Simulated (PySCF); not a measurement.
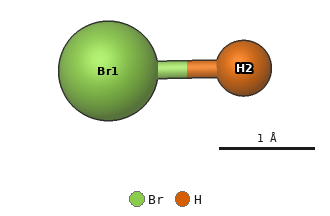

Figure 1. The structure as given in the input (ball-and-stick view, seen at an oblique angle; atoms are numbered from 1 in the order of the input). Bond lengths as drawn: Br–H 1.42 Å.

**Geometry relaxation of HBr**

System: HBr.
Method: RKS PBE0-D4/def2-TZVP, density fitting (PySCF 2.14.0).

### Output
```
relax step 1: E = -70054.579424 eV, largest force component 0.0782 eV/A
relax step 2: E = -70054.579522 eV, largest force component 0.0397 eV/A
relax step 3: E = -70054.579556 eV, largest force component 0.0003 eV/A
```

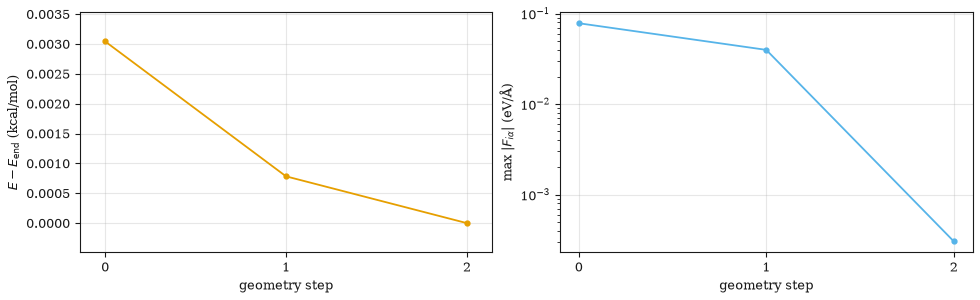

Figure 2. Progress of the relaxation, step by step (the first geometry is step 0 here and step 1 in the log). The atoms keep their places after the best rigid fit (all moves are under 0.005 Å). After 2 geometry steps the energy has fallen by next to nothing (0.0 kcal/mol). The largest force component goes from 0.078 to 0.0003 eV/Å.

```
Total energy -70054.579556 eV, <S^2> 0.0000
```

### Trajectory as extended XYZ (Å, eV, eV/Å), 3 frames, from step=1 to step=3
```
2
Properties=species:S:1:pos:R:3:forces:R:3 step=1 energy=-70054.57942
Br    3.0993    0.7198    0.7351   -0.0782   0.0170  -0.0192
H     1.7467    1.0140    0.4021    0.0781  -0.0170   0.0192
2
Properties=species:S:1:pos:R:3:forces:R:3 step=2 energy=-70054.57952
Br    3.0970    0.7201    0.7345    0.0397  -0.0087   0.0098
H     1.7489    1.0135    0.4026   -0.0397   0.0086  -0.0098
2
Properties=species:S:1:pos:R:3:forces:R:3 step=3 energy=-70054.57956
Br    3.0977    0.7199    0.7346   -0.0003   0.0000  -0.0001
H     1.7481    1.0136    0.4024    0.0003  -0.0001   0.0001
```

The run was set up as follows.

### Input file
```python
import json, numpy as np
from pyscf import gto, scf, dft, mp, cc
EV, BOHR = 27.211386245988, 0.529177210903
mol = gto.M(atom="""
Br 3.099332 0.719768 0.735100
H 1.746722 1.014049 0.402113
""", basis="def2-tzvp", charge=0, spin=0, max_memory=8670, verbose=0)
def mean_field(mol, dm=None):
    mf = dft.RKS(mol, xc="pbe0").density_fit()
    mf.conv_tol = 1e-9; mf.grids.level = 4
    mf.kernel(dm0=dm)
    if not mf.converged: mf = mf.newton().run(mf.mo_coeff, mf.mo_occ)
    assert mf.converged
    return mf
def d4(mol):
    from pyscf.dispersion.dftd4 import DFTD4Dispersion
    real = gto.M(atom=[(mol.atom_pure_symbol(i), mol.atom_coord(i)) for i in range(2)], unit='B', charge=mol.charge, spin=None, basis='def2-svp', verbose=0)
    r = DFTD4Dispersion(real, xc="pbe0", atm=True).get_dispersion(grad=True); return r["energy"], r["gradient"]
def energy_and_gradient(mol, dm=None):
    mf = mean_field(mol, dm); e, g = d4(mol)
    return mf, (mf.e_tot + e) * EV, (mf.nuc_grad_method().kernel()[:2] + g) * EV / BOHR
out = {}
# rational-function steps on a BFGS-updated Hessian; the first Hessian (eV/A^2) comes from GFN2-xTB
H = np.load("h0.npy"); x = mol.atom_coords(unit="A").ravel(); dm = old = None; trust = 0.2; steps = []
for it in range(90):
    mol.set_geom_(x.reshape(-1, 3), unit="A"); mf, e, g = energy_and_gradient(mol, dm); g = g.ravel(); dm = mf.make_rdm1()
    print(f"relax step {it + 1}: E = {e:.6f} eV, largest force component {abs(g).max():.4f} eV/A", flush=True); steps.append([e, x.reshape(-1, 3).tolist(), (-g).reshape(-1, 3).tolist()])
    if abs(g).max() < 0.008: out['converged'] = True; break
    if old is not None:
        s, z = x - old[0], g - old[1]
        if s @ z > 1e-8: H = H + np.outer(z, z) / (s @ z) - np.outer(H @ s, H @ s) / (s @ H @ s)
        trust = max(0.03, trust / 2) if e > old[2] + 1e-4 else min(0.35, trust * 1.3)
    w, V = np.linalg.eigh(H); w = np.maximum(abs(w), 0.08); f = V.T @ g; M = np.diag(np.append(w, 0.0)); M[-1, :-1] = M[:-1, -1] = f
    dx = V @ (-f / (w - np.linalg.eigvalsh(M)[0])); big = np.linalg.norm(dx.reshape(-1, 3), axis=1).max(); dx *= min(1, trust / big)
    old = (x, g, e); x = x + dx
out.update(energy=e, forces=steps[-1][2], positions=steps[-1][1], steps=steps)
out['s2'] = mf.spin_square()[0]; out['nelec'] = mol.nelec
print(f"Total energy {out['energy']:.6f} eV, <S^2> {out['s2']:.4f}")
json.dump(out, open("out.json", "w"), default=float)
```

Launch command:
```bash
OMP_NUM_THREADS=4 python run.py
```

### Summary

```tsv
quantity	value
outcome	converged
total energy	−70054.5796 eV
largest force (length of the vector) at the end	under 0.001 eV/Å
hardware	4 threads of Arm Neoverse V2, 23 GiB of memory available, shared host
wall time	2.4 s (CPU time 6.1 s)
peak memory	0.42 GiB
```
